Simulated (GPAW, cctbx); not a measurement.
# Structure factors of TiNi by PBE, LDA, RPBE and r²SCAN

TiNi (space group Pm3̄m, No. 221); a = 3.012 Å. The same cell was run with PBE, LDA, RPBE and r²SCAN in GPAW, and the bars show how far three structure factors of the conventional cell lie from those by PBE. The geometry is the one relaxed with PBE. The run is spin-polarised and started ferromagnetic. Core electrons are frozen as in free atoms, for r²SCAN as in those by PBE.

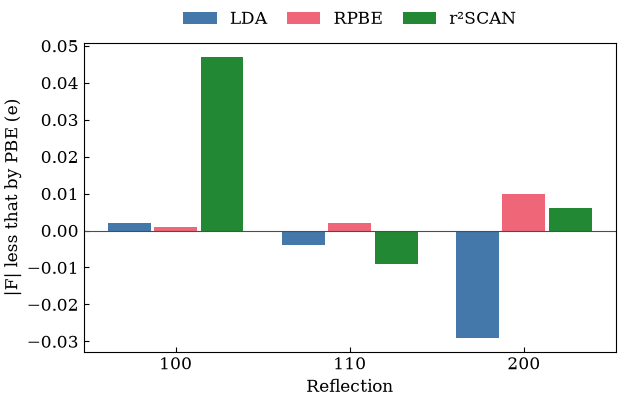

| functional | F(100) (e) | F(110) (e) | F(200) (e) |
| --- | --- | --- | --- |
| PBE | 6.480 | 35.674 | 29.874 |
| LDA | 6.482 | 35.670 | 29.845 |
| RPBE | 6.481 | 35.676 | 29.884 |
| r²SCAN | 6.527 | 35.665 | 29.880 |

The largest difference is 0.047 e, by r²SCAN on 100. For comparison, bonding itself changes |F| of 100 by 0.208 e with PBE, so the choice of functional is a small correction to it.

Unless a measurement is named, the values are calculated.

What the underlying runs cost (TiNi), on shared hosts:

| program | run | level | atoms | k-mesh | cutoff | hardware | runs | wall time |
| --- | --- | --- | --- | --- | --- | --- | --- | --- |
| GPAW | SCF and density | PBE, spin-polarised | 2 | 8×8×8 | 450 eV | 4 MPI ranks of Intel Xeon Platinum 8375C at 2.90GHz (Ice Lake) | 1 | 9.8 s |
| cctbx | structure factors | – | – | – | – | 1 thread of Intel Xeon Platinum 8375C at 2.90GHz (Ice Lake) | 3 | 0.2 to 0.22 s each |
| GPAW | SCF and density | LDA, spin-polarised | 2 | 8×8×8 | 450 eV | 4 MPI ranks of Intel Xeon Platinum 8375C at 2.90GHz (Ice Lake) | 1 | 8.6 s |
| GPAW | SCF and density | RPBE, spin-polarised | 2 | 8×8×8 | 450 eV | 4 MPI ranks of Intel Xeon Platinum 8375C at 2.90GHz (Ice Lake) | 1 | 9.5 s |
| GPAW | SCF and density | r2SCAN, spin-polarised | 2 | 8×8×8 | 450 eV | 4 MPI ranks of Intel Xeon Platinum 8375C at 2.90GHz (Ice Lake) | 1 | 24 s |

Each time is that of one step. Some steps read the files of earlier runs, which need not all be listed here.
